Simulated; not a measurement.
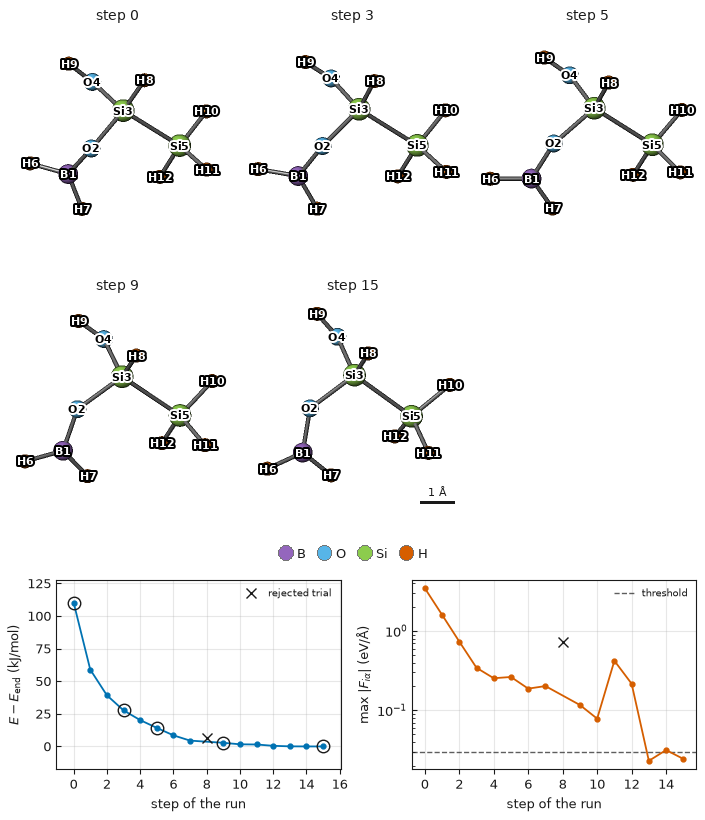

Frames of a relaxation of BSi2H7O2 (coarse preliminary run), marked on the history of the run. Style: ball-and-stick. Shown from a free direction.

The start comes from a force field.

Level of theory: RKS PBE-D4/def2-SVP. (force threshold 0.03 eV/Å; at most 200 steps)

Question: Describe the path.

Answer: Over 14 accepted moves (15 points after the start) the energy falls by 110.3 kJ/mol. Largest force component: 3.5 eV/Å at the start, 0.024 eV/Å at the end. The line search rejected the trial step at point 8 of the run, counted from 0. The atom that moves furthest after the best rigid fit is H6 (1.40 Å). By element the largest moves are H 1.40 Å, O 0.81 Å, B 0.34 Å, Si 0.25 Å. Near-neighbour distances that change, for instance: B1–O2 1.458 → 1.355 Å, O4–H9 1.071 → 0.974 Å, Si3–H8 1.420 → 1.505 Å, Si3–Si5 2.274 → 2.353 Å. Bond angles that change, for instance: B1–O2–Si3 104.9° → 130.1°, Si3–O4–H9 102.4° → 116.0°, Si5–Si3–H8 105.8° → 114.7°. Among other motions, groups turn about B1–O2 by about 85°, O2–Si3 by about 65°. Cost: 16 s on 4 threads of Arm Neoverse V2, on a shared host. From step 0 to 3: H6 moves most (0.37 Å), energy −82.6 kJ/mol. From step 3 to 5: H6 moves most (0.39 Å), energy −13.4 kJ/mol. From step 5 to 9: H6 moves most (0.49 Å), energy −11.4 kJ/mol. From step 9 to 15: H11 moves most (0.43 Å), energy −2.80 kJ/mol.
